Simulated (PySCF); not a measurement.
**Run report: C₄H₅F₃O, NMR shielding calculation**

C₄H₅F₃O, computed with GIAO HF/pcSseg-1 NMR shielding, non-relativistic, IEF-PCM benzene (PySCF 2.14.0).

The geometry comes from this level: GFN2-xTB. It belongs to a series of runs on one base structure; here: solvent benzene; HF/pcSseg-1; grid level 3; aux def2-qzvpp-jkfit. Figures and captions count atoms from 1; the log counts them from 0 in places.

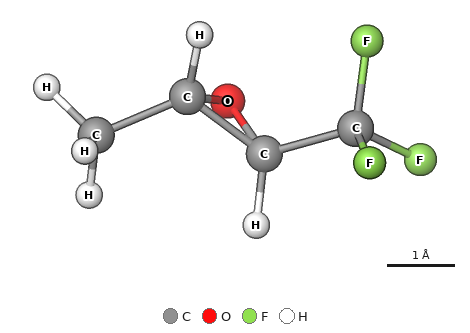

**Figure 1.** The structure (ball-and-stick view, seen at a tilt).

Input
```
{"job": {"kind": "nmr", "xc": "HF", "basis": "pcSseg-1", "solvent": "benzene", "pop": false, "scf": {"aux": "def2-qzvpp-jkfit"}, "grid": 3}, "charge": 0, "multiplicity": 1}
C     -1.986178    -0.030847     0.262202
C     -0.536355     0.046884     0.655033
O      0.104991     1.290866     0.608414
C      0.501371     0.353191    -0.339691
C      1.895661    -0.219785    -0.201145
F      2.247547    -0.447528     1.065577
F      1.984381    -1.398138    -0.846673
F      2.829293     0.574323    -0.737442
H     -2.193801     0.647725    -0.560838
H     -2.230675    -1.047037    -0.036824
H     -2.609739     0.246587     1.108356
H     -0.246225    -0.573582     1.500189
H      0.235341     0.557828    -1.373478
```

The first line tells a small driver script what to run in PySCF; the rest is the geometry in Å.

Run on 1 CPU thread, shared host.

Launch command:
```bash
OMP_NUM_THREADS=1 python <driver script> task.json out
```

Log
```
final grid: 162384 points
cycle   1  E = -527.2225363872  dE =  2.000e+00  |g| = 1.076e+00  |ddm| = 3.109e+00
cycle   2  E = -527.3906132892  dE = -1.681e-01  |g| = 6.782e-01  |ddm| = 9.572e-01
cycle   3  E = -527.4641432239  dE = -7.353e-02  |g| = 8.512e-02  |ddm| = 3.736e-01
cycle   4  E = -527.4661799427  dE = -2.037e-03  |g| = 2.714e-02  |ddm| = 8.579e-02
cycle   5  E = -527.4663941744  dE = -2.142e-04  |g| = 6.909e-03  |ddm| = 3.318e-02
cycle   6  E = -527.4664078096  dE = -1.364e-05  |g| = 2.596e-03  |ddm| = 7.297e-03
cycle   7  E = -527.4664101218  dE = -2.312e-06  |g| = 5.534e-04  |ddm| = 3.781e-03
cycle   8  E = -527.4664102724  dE = -1.506e-07  |g| = 1.527e-04  |ddm| = 1.008e-03
cycle   9  E = -527.4664102828  dE = -1.044e-08  |g| = 4.817e-05  |ddm| = 2.489e-04
cycle  10  E = -527.4664102839  dE = -1.052e-09  |g| = 1.249e-05  |ddm| = 8.156e-05
cycle  11  E = -527.4664102840  dE = -8.242e-11  |g| = 3.507e-06  |ddm| = 2.339e-05
converged SCF energy = -527.4664102840

GIAO shielding tensors (ppm)
atom      isotropic    diamagn.    paramagn.     s11        s22        s33       span
  0 C      175.051     244.602     -69.551    157.711    172.383    195.060     37.349
  1 C      150.522     249.565     -99.043     99.584    157.611    194.372     94.788
  2 O      335.585     398.532     -62.946    184.854    374.843    447.060    262.206
  3 C      147.610     252.032    -104.422    111.171    137.922    193.737     82.566
  4 C       77.874     238.595    -160.722     69.793     75.480     88.347     18.554
  5 F      310.991     473.569    -162.579    223.669    321.829    387.475    163.806
  6 F      297.089     473.425    -176.336    205.672    301.537    384.058    178.386
  7 F      297.332     470.478    -173.146    208.145    301.563    382.287    174.142
  8 H       31.182      29.223       1.959     25.897     29.389     38.261     12.363
  9 H       30.438      28.883       1.555     25.616     28.051     37.647     12.032
 10 H       30.043      28.071       1.972     25.307     27.389     37.433     12.126
 11 H       29.106      30.909      -1.803     22.237     28.716     36.364     14.126
 12 H       29.245      30.414      -1.169     22.837     28.309     36.590     13.753
```

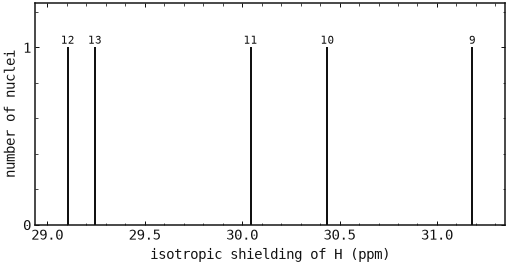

**Figure 2.** Isotropic shieldings of the hydrogen nuclei in this fixed geometry, labelled by atom number; shielding grows to the right, so chemical shift grows to the left. The least shielded is H12 (29.1 ppm), the most shielded H9 (31.2 ppm).

Key numbers

```csv
quantity,value
outcome,converged
total energy,−527.466410 hartree
HOMO,−12.50 eV
LUMO,4.49 eV
dipole moment,3.59 D
"isotropic shielding, C",77.9 to 175.1 ppm
"isotropic shielding, O",335.6 ppm
"isotropic shielding, F",297.1 to 311.0 ppm
"isotropic shielding, H",29.1 to 31.2 ppm
wall time,6.5 s
peak memory,0.7 GiB
```

Notes

Settings chosen away from the usual ones: solvent benzene; HF/pcSseg-1; grid level 3; aux def2-qzvpp-jkfit.

Hardware: one thread of Arm Neoverse V2. The machine was shared with other jobs.
